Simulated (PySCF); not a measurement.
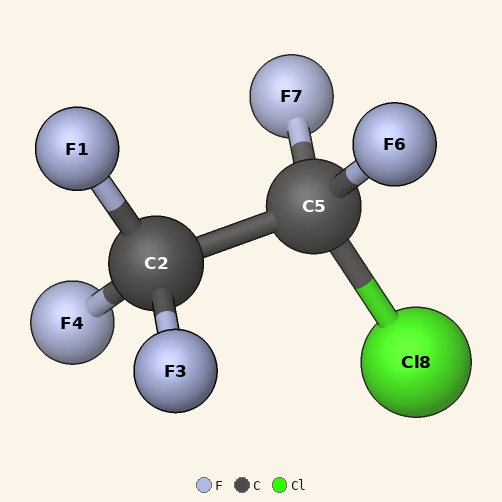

The geometry was computed by an optimisation with GFN2-xTB. No frequency run is at hand to confirm it as a minimum. Method: B3LYP/pcJ-1 indirect spin-spin coupling, non-relativistic, gas phase (PySCF 2.14.0). Isotopes: 13C, 19F.

Give the spin–spin coupling constants of these pairs, with the number of bonds between them: C2/C5, F1/F3, F1/C5, F6/F7, F1/F7.

| pair | bonds apart | J (Hz) |
| --- | --- | --- |
| C2, C5 | 1 | 108.5 |
| F1, F3 | 2 | 56.0 |
| F1, C5 | 2 | 39.4 |
| F6, F7 | 2 | 113.0 |
| F1, F7 | 3 | −17.8 |

Density functionals are unreliable for couplings to fluorine, so those rows may be far off.

Time and hardware: the B3LYP/pcJ-1 indirect spin-spin coupling run behind this (8 atoms in its input) took 34 s (wall time) on one thread (processor not recorded).
